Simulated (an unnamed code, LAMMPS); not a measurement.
# Aqueous H3O+ and triflate, 4.2 mol of acid per kg of water at 300 K (156 atoms): cheaper and dearer calculations compared, part 4 of 5

Aim: see how far forces, energy, pressure and gap of aqueous H3O+ and triflate, 4.2 mol of acid per kg of water at 300 K (156 atoms) move when the settings change, and what each change costs. A setting counts as converged where the r.m.s. difference of forces stays under 1 % of the r.m.s. force.

unnamed code; Kohn-Sham DFT, PBE+D4, PAW (set soft_2), plane waves.

The cell: 52 O, 3 S, 3 C, 9 F and 89 H. The network of contacts between molecules at the start is that of the classical potential that made the cell. The density was typed from a rule of thumb and may lie off the real one at this temperature. Only the Γ point is sampled in the main run, in a cell whose shortest periodic width is 12 Å.

So far. Step 9 (K-mesh 2×2×2): Forces differ from the reference by 0.77 meV/Å r.m.s., 0.11 % of their size, well within a tolerance of 1 %; the energy by +0.074 meV/atom. It took 3.5 min and 10 cycles; the reference's time can't be set against it, since the two runs asked for unlike analyses. Step 10 (Charge +1 (smearing 0.025 eV, spin polarised)): Forces differ from the reference by 70 meV/Å r.m.s., 9.7 % of their size.

**11. Spin polarised**

Spin is switched on, but no starting moments are typed.

input.yaml reads:

```yaml
crystal:
  lattice:
    - [11.82524, 0.0, 0.0]
    - [0.0, 11.82524, 0.0]
    - [0.0, 0.0, 11.82524]
  atoms:
    [... the 156 atom lines of step 3 ...]
kpoints:
  mp_grid: { grid: [1, 1, 1] }
hamiltonian:
  xc: pbe
  dispersion: d4
scf:
  occupations: { method: fixed }
  lower_state_search: "off"
output:
  forces: true
  stress: true
  populations: intrinsic
  dos:
    method: { smearing: { sigma: 0.08 } }
    de: 0.1
    projected: { site_lists: { C: [C], F: [F], H: [H], O: [O], S: [S] } }
  eigenvalues: true
magnetization:
  spin_polarized: true
```

Command:

```sh
dft run input.yaml --threads 8 --pin off --max-ram 15872MiB --backend cpu --events-out ev --progress --plain --runs-dir out
```

Numbers of over 12 decimals in the logs are rounded to 6 here.

Log:

```text
[...]
Crystal: 156 atoms, lattice volume = 1653.598 Å³
Basis set: ecut = 420 eV, 32423 PW (Γ), exchange–correlation on 160×160×160 points (8 copies of the dense FFT grid, shifted against one another)
Bands: 403, of which v1, the nominal top of the filled ones, is band 247 counted from 1 (246 counted from 0)
Symmetry: 1 space group operations
[...]
k-points: 1
[...]
SCF iter   1: F=—  HF=-41729.720273 eV  |F-HF|=—  |Δ(HF+E_count)|=         —  Δρ=6.14e-2 (↑6.14e-2 ↓6.14e-2)  dr2=2.26e2  dr2_m=0.00e0  M=0.000 μB ∫|m|=0.000 μB  β_m=0.30  ethr=3.10e-3  ⟨swp⟩=4.0  Hψ=1538  notcnv=0  defer=152
[...]
SCF iter   3: F=—  HF=-41662.160927 eV  |F-HF|=—  |Δ(HF+E_count)|=    1.11e1  Δρ=1.37e-2 (↑1.37e-2 ↓1.37e-2)  dr2=5.55e0  dr2_m=0.00e0  M=0.000 μB ∫|m|=0.000 μB  β_m=0.65  ethr=3.10e-3  ⟨swp⟩=3.0  Hψ=655  notcnv=0  defer=150
[...]
SCF iter  10: F=—  HF=-41661.180066 eV  |F-HF|=—  |Δ(HF+E_count)|=   4.15e-7  Δρ=5.41e-6 (↑5.41e-6 ↓5.41e-6)  dr2=1.43e-6  dr2_m=0.00e0  M=0.000 μB ∫|m|=0.000 μB  β_m=0.61  ethr=2.18e-9  ⟨swp⟩=3.0  Hψ=495  notcnv=0  defer=149
SCF iter  11: F=-41661.180066 eV  HF=-41661.180066 eV  |F-HF|=3.01e-8  |Δ(HF+E_count)|=   1.38e-7  Δρ=1.26e-6 (↑1.26e-6 ↓1.26e-6)  dr2=7.60e-8  dr2_m=0.00e0  M=0.000 μB ∫|m|=0.000 μB  ethr=2.02e-11  ⟨swp⟩=15.0  Hψ=3201  notcnv=0
SCF 1 converged in 11 iterations: F = -41661.180066 eV  dr2 = 7.60e-8
[...]
SCF converged after 11 iterations
Magnetization: 0.0000 μB (247.0000 up, 247.0000 down)
Absolute magnetization: 0.0000 μB (∫|ρ↑−ρ↓|)
[...]
Per-site moments (μB) at R_I (Å): [(0.0, 0.599321), (0.0, 0.594893), (0.0, 0.594893), (0.0, 0.604146), (0.0, 0.556883), (0.0, 0.579834), (0.0, 0.556883), (0.0, 0.559980), [...]
Free energy (F): -41661.180066 eV
[...]
Internal energy: -41661.180066 eV  (E = F + TS)
E sigma→0 (E₀):  -41661.180066 eV
Fermi energy:    -1.198519 eV
[...]
Σ components = -41661.180066   (vs F -41661.180066, Δ=0.00e0)
--- Forces (eV/Å), atoms counted from 1 ---
  atom   1  O     -1.81653842     0.53776091    -0.59671315
  atom   2  S      3.43120231     0.14625227    -0.51202048
  atom   3  O     -0.29301586    -0.39540273     2.15242053
  atom   4  O     -0.75316203    -0.54952271     0.02841061
[...]
atom 156  H     -0.49103208     0.79151065     0.58404556
  max |Σ_I F_I| component: 3.82e-4 eV/Å
--- Stress (GPa, compression-positive) ---
       -1.805646      -0.171208       0.405581
       -0.171208      -1.046537      -0.737549
        0.405581      -0.737549      -1.184647
  P = ⅓ Tr σ = -1.3456 GPa (-13.456 kbar)
--- Band table (eV) ---
[...]
--- intrinsic populations: 156 sites ---
  site symbol       q [e]    m [muB]
     0      O      6.8544     0.0000
     1      S      3.7442     0.0000
     2      O      6.9182     0.0000
[...]
155      H      0.6089     0.0000
  spilling = 0.000000 (of n_electrons = 494.000000)
```

It took 30 s on 8 threads of Arm Neoverse N1, shared host; peak memory 2.5 GiB; 3.7 min of CPU time.

Keys that differ from the reference: magnetization.spin_polarized = true and scf.lower_state_search = "off".

Forces differ from the reference by 0.028 meV/Å r.m.s., 0.0039 % of their size. The run ended on the unpolarised solution; from a start without moments that doesn't show that none is preferred.

Read from the output:

* free energy: -41661.1801 eV
* free energy per atom: -267.0588 eV/atom
* SCF cycles: 11
* pressure: -1.346 GPa
* r.m.s. force component: 0.7197 eV/Å
* longest force: 3.767 eV/Å
* Fermi energy: -1.199 eV
* gap (highest filled to lowest empty level): 4.022 eV

Length of the force by element and coordination:

```
element  coordination  atoms  mean length of the force (eV/Å)  spread  least  most
      C           all      3                             3.29   0.344   2.97  3.77
      F           all      9                             1.25   0.400  0.701  2.06
      H           all     89                             1.09   0.375  0.232  2.95
      O           all     52                            0.876    0.52  0.173  2.21
      O             1      9                             1.50   0.561  0.528  2.21
      O             2     40                            0.661   0.260  0.173  1.16
      O             3      3                             1.85   0.306   1.43  2.15
      S           all      3                             2.57   0.808   1.51  3.47
```

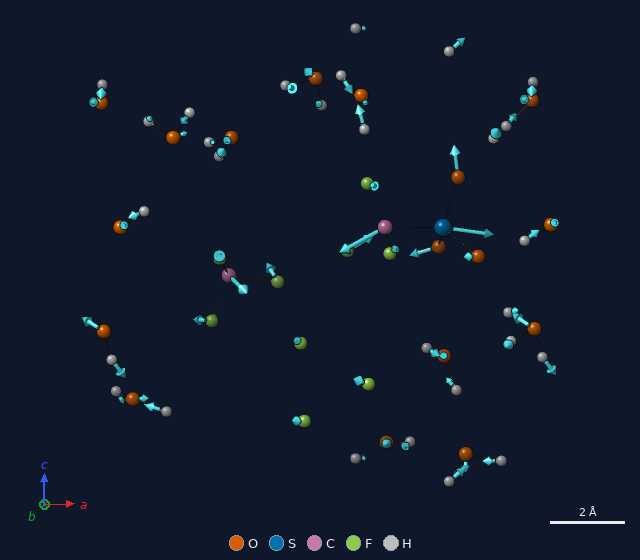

Forces as arrows; the longest in the cell is 3.77 eV/Å. Drawn is a slice 4 Å thick, seen along the normal of the ac plane. Bonds to atoms that aren't drawn are left out.

Intrinsic-atomic-orbital charges by element and coordination:

```
element  coordination  atoms  mean charge (e)  spread   least    most
      C           all      3            0.587  0.0163   0.566   0.606
      F           all      9           -0.251  0.0178  -0.277  -0.225
      H           all     89            0.384  0.0171   0.356   0.435
      O           all     52           -0.777  0.0681  -0.918  -0.561
      O             1      9           -0.865  0.0216  -0.918  -0.843
      O             2     40           -0.774  0.0267  -0.827  -0.718
      O             3      3           -0.563  0.0012  -0.564  -0.561
      S           all      3             2.23  0.0179    2.21    2.26
```

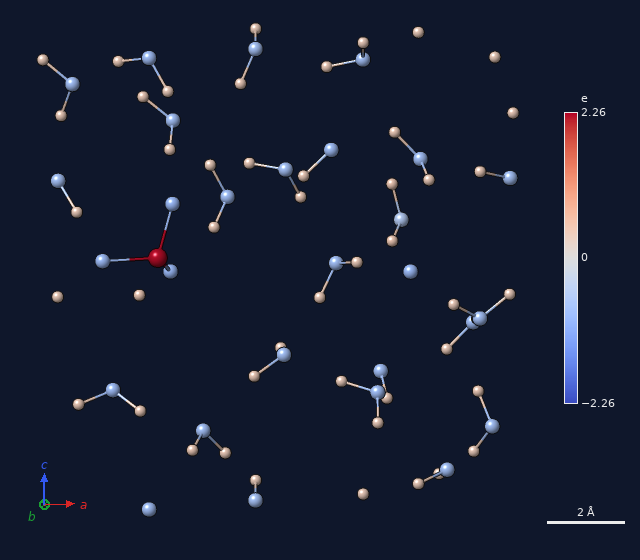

Atoms coloured by intrinsic-atomic-orbital charge. Drawn is a slice 4 Å thick, seen along the normal of the ac plane. Bonds to atoms that aren't drawn are left out.

Density of states as counts of states in windows of 1 eV (from the Fermi level), total and the larger projections:

```
from (eV)  to (eV)  total up  total down   O p   H s   F p
      -10       -9      11.9        11.9   7.5   2.4   8.6
       -9       -8       6.1         6.1   7.4   2.5   0.6
       -8       -7      18.7        18.7  25.3   9.8   0.4
       -7       -6      25.7        25.7  30.8  10.5   6.5
       -6       -5      11.6        11.6   8.6   1.4  11.9
       -5       -4      20.0        20.0  21.2   2.0  14.0
       -4       -3      20.3        20.3  33.0   2.1   1.4
       -3       -2      21.9        21.9  38.2   1.3   0.6
       -2       -1      28.8        28.8  56.2   0.3   0.0
       -1        0      14.5        14.5  28.6   0.1   0.0
        0        1       0.4         0.4   0.8   0.0   0.0
        1        3       0.0         0.0   0.0   0.0   0.0
        3        4       0.4         0.4   0.0   0.5   0.0
        4        5       6.8         6.8   1.9   1.8   1.3
```

The curve was stored every 0.10 eV, coarse against its broadening of 0.08 eV, so these counts are rough.

With fixed occupations the program's Fermi level is the highest filled level; weight inside the gap is the broadening of levels at its edges.

Between -26 and -10 eV lie 128 more states.

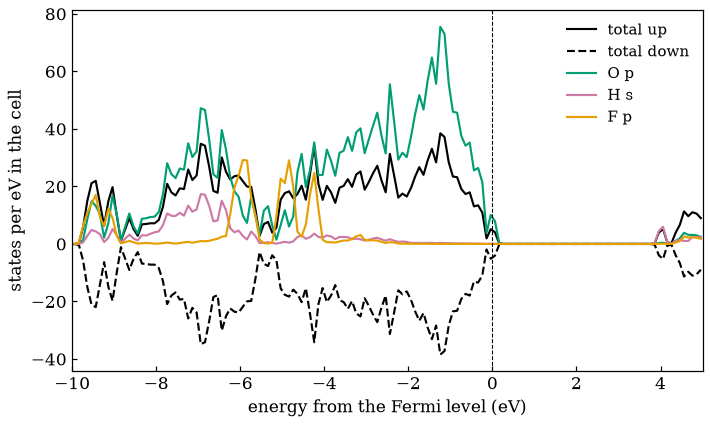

Total and projected density of states, with the broadening of the input. Down spins are drawn downwards.

The levels nearest the highest filled one (over half full), pooled over k-points and spins:

```
level less the highest filled one (eV)  occupation
                                -0.291           1
                                -0.291           1
                                -0.262           1
                                -0.262           1
                                     0           1
                                     0           1
                                  4.02           0
                                  4.02           0
                                  4.42           0
                                  4.42           0
                                  4.58           0
                                  4.58           0
```

**12. Other settings**

Changed here: scf.algorithm = "density_mixing", scf.convergence.dr2_threshold = 1e-06 and total_charge = 1.

input.yaml, the sections that differ from step 11:

```yaml
scf:
  occupations: { method: fixed }
  algorithm: density_mixing
  convergence: { dr2_threshold: 1.0e-06 }
output:
  forces: true
  stress: true
  populations: true
  dos:
    method: { smearing: { sigma: 0.1 } }
    de: 0.1
    projected: { site_lists: { C: [C], F: [F], H: [H], O: [O], S: [S] } }
  eigenvalues: true
total_charge: 1
# crystal, kpoints, hamiltonian: as in step 11
# magnetization: removed
```

Log:

```text
Error: inconsistent input (scf.occupations.method, magnetization): a σ = 0 step fill (method: fixed, or a smearing width below the step floor) cannot realise an odd electron count (493) without a locked total moment — the per-k integer fill puts the same N_el/2 bands in each spin channel; [...]
```

Elapsed: 0.06 s, on 8 threads; peak memory 0.077 GiB.

The run ended with an error.

The program's message: “Error: inconsistent input (scf.occupations.method, magnetization): a σ = 0 step fill (method: fixed, or a smearing width below the step floor) cannot realise an odd electron count (493) without a lock …”

Runs without a result: scf.algorithm = "density_mixing", scf.convergence.dr2_threshold = 1e-06 and total_charge = 1 (refused).

**13. Cost against change**

Differences are against the plane-wave reference (Kohn-Sham DFT, PBE+D4, PAW (set soft_2), plane waves), whose r.m.s. force component is 0.720 eV/Å. Energies are set beside the reference only for runs with its functional, potentials and electron count. Times are for 8 threads of Arm Neoverse N1, shared host. The reference's time includes ELF and grids, which some other runs skip.

```
                                          run  Δ force, r.m.s. (meV/Å)  share of r.m.s. force (%)  Δ energy (meV/atom)  Δ pressure (GPa)  Δ gap (eV)  cycles     time  host memory (GiB)
                                    reference                        -                          -                    -                 -           -      10     28 s                2.2
                       support functions high                     11.4                       1.58                -6.07            -0.075      5.0e-4      21   12 min                 13
         norm-conserving potentials (1320 eV)                     25.6                       3.56                    -            -0.117      -0.029      12  2.2 min                8.8
                                accuracy high                    0.021                     0.0029                    0                 0           0      13     30 s                2.3
               functional LDA (no dispersion)                      234                       32.5                    -             -1.87      -0.284      11     24 s                2.0
                          functional HSE06+D4                      408                       56.6                    -             -2.85        1.87      19    7 min                5.2
                                 k-mesh 2×2×2                    0.767                      0.107                0.074           -0.0036      2.0e-4      10  3.5 min                 12
charge +1 (smearing 0.025 eV, spin polarised)                     69.6                       9.67                    -                 -           -      51  2.1 min                3.6
                             spin polarised §                    0.028                     0.0039                    0                 0           0      11     30 s                2.5
```

§ No starting moments were typed, so this run doesn't test for magnetism.

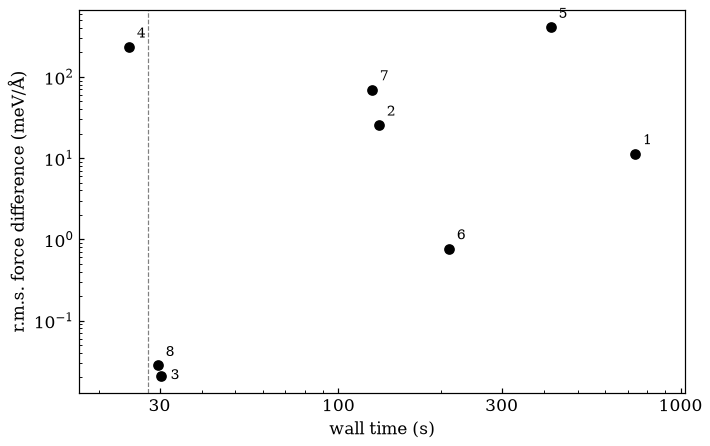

Force difference from the reference against wall time; the dashed line marks the reference's time. Points: 1 support functions high; 2 norm-conserving potentials (1320 eV); 3 accuracy high; 4 functional LDA (no dispersion); 5 functional HSE06+D4; 6 k-mesh 2×2×2; 7 charge +1 (smearing 0.025 eV, spin polarised); 8 spin polarised.

**14. The reference in detail**

With the settings judged, the reference run is read for its physics.

Neighbours are counted within 1.21 Å (H-O), 1.88 Å (O-S), 1.62 Å (F-C), 2.21 Å (C-S).

Length of the force by element and coordination:

(Unchanged from step 11.)

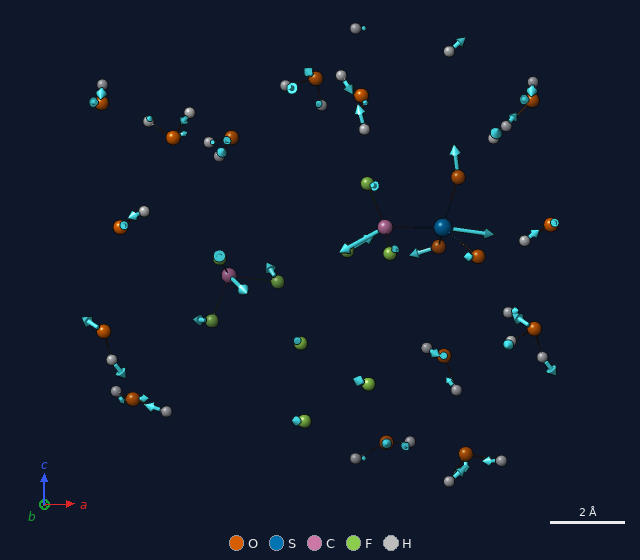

Forces as arrows; the longest in the cell is 3.77 eV/Å. Drawn is a slice 4 Å thick, seen along the normal of the ac plane. Bonds to atoms that aren't drawn are left out.

Löwdin charges by element and coordination (they lack the spilled electrons, 0.039 e an atom on average):

```
element  coordination  atoms  mean charge (e)  spread   least    most
      C           all      3            0.670  0.0152   0.650   0.687
      F           all      9           -0.202  0.0189  -0.231  -0.179
      H           all     89            0.393  0.0171   0.363   0.442
      O           all     52           -0.690  0.0593  -0.765  -0.466
      O             1      9           -0.722  0.0181  -0.765  -0.702
      O             2     40           -0.700  0.0228  -0.743  -0.648
      O             3      3           -0.469  0.0026  -0.471  -0.466
      S           all      3             2.29  0.0186    2.27    2.31
```

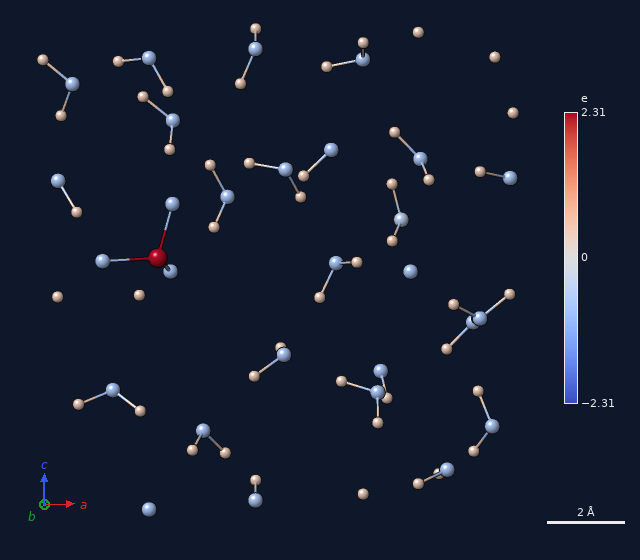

Atoms coloured by Löwdin charge. Drawn is a slice 4 Å thick, seen along the normal of the ac plane. Bonds to atoms that aren't drawn are left out.

Density of states as counts of states in windows of 1 eV (from the Fermi level), total and the larger projections:

```
from (eV)  to (eV)  total   O p   H s   F p
      -10       -9   21.8   6.7   2.2   8.0
       -9       -8   13.7   7.8   2.6   1.2
       -8       -7   36.1  24.4   9.5   0.4
       -7       -6   51.0  31.2  10.7   5.5
       -6       -5   24.4   9.3   1.6  11.9
       -5       -4   39.6  20.4   1.9  14.7
       -4       -3   40.1  32.4   2.1   1.5
       -3       -2   44.1  38.4   1.3   0.7
       -2       -1   56.0  54.5   0.4   0.0
       -1        0   31.8  31.3   0.1   0.0
        0        1    1.4   1.3   0.0   0.0
        1        3    0.0   0.0   0.0   0.0
        3        4    0.6   0.0   0.3   0.0
        4        5   13.0   1.8   1.9   1.2
```

With fixed occupations the program's Fermi level is the highest filled level; weight inside the gap is the broadening of levels at its edges.

Between -26 and -10 eV lie 128 more states.

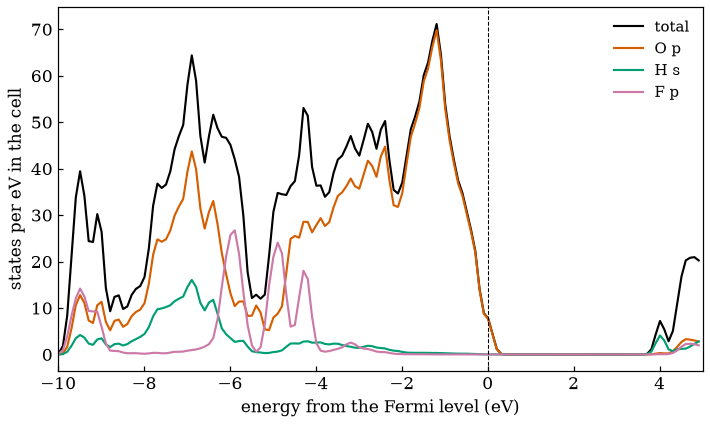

Total and projected density of states, with the broadening of the input.

The levels nearest the highest filled one (over half full), pooled over k-points and spins:

```
level less the highest filled one (eV)  occupation
                                -0.549           2
                                -0.461           2
                                -0.389           2
                                -0.291           2
                                -0.262           2
                                     0           2
                                  4.02           0
                                  4.42           0
                                  4.58           0
                                  4.60           0
                                  4.76           0
                                  4.82           0
```

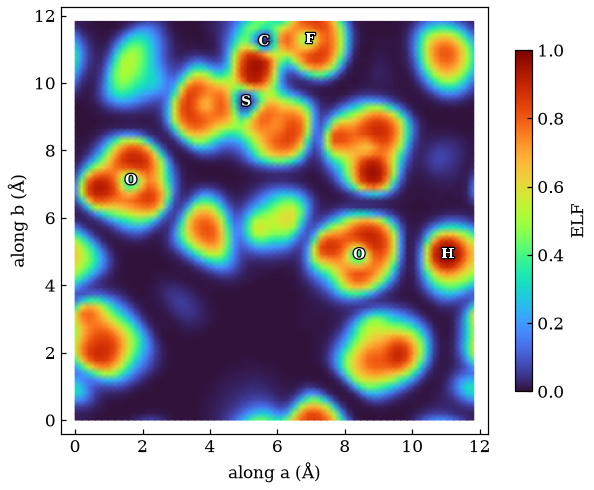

ELF in the ab plane at fractional z = 0.223, with atoms of S and C and F and O and H within 0.2 Å of it. It is the smooth field of the valence electrons, not physical close to the nuclei.

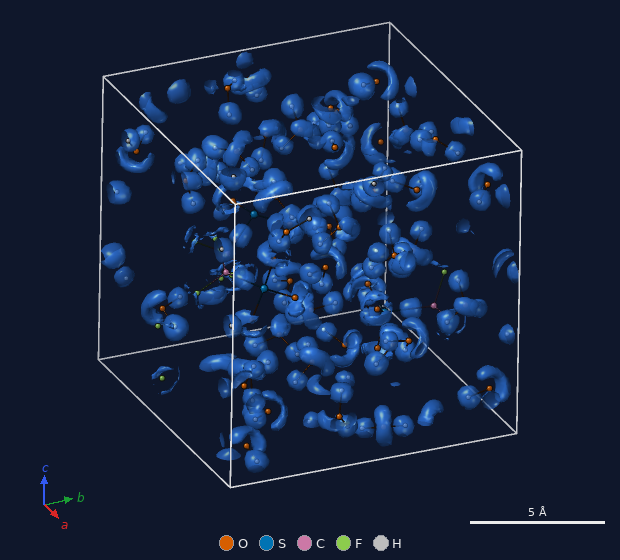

Surface of ELF = 0.85. Bonds to atoms that aren't drawn are left out.

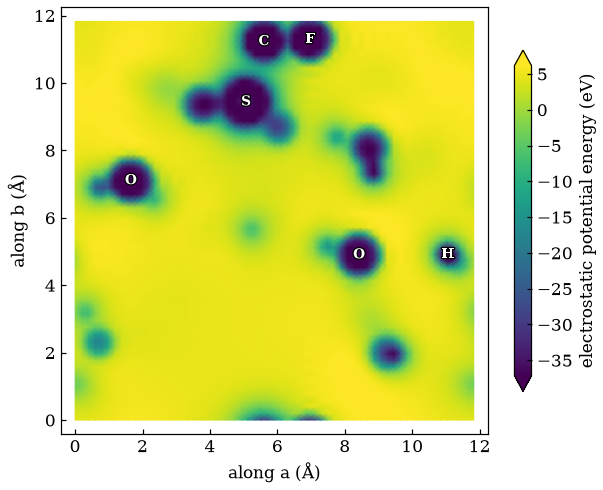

Electrostatic potential energy in the ab plane at fractional z = 0.223, with atoms of S and C and F and O and H within 0.2 Å of it. With pseudopotentials it is smooth inside the atoms' cores, unlike the true potential.

Mean Löwdin charges: C +0.67, F -0.20, H +0.39, O -0.69, S +2.29 e (they miss 1.2 % of the electrons, so they add up to more than the cell's charge).

(Part 4 of 5 ends here.)

[Logs are printed without paths, hosts, clocks, repeated set-up lines and the standing remarks that a program may print on its own settings, such as how far it seeks lower states.]

[Hosts, paths, dates, database ids (printed as entryN), source tags and the programs' standing remarks are cut or masked in the printed files.]
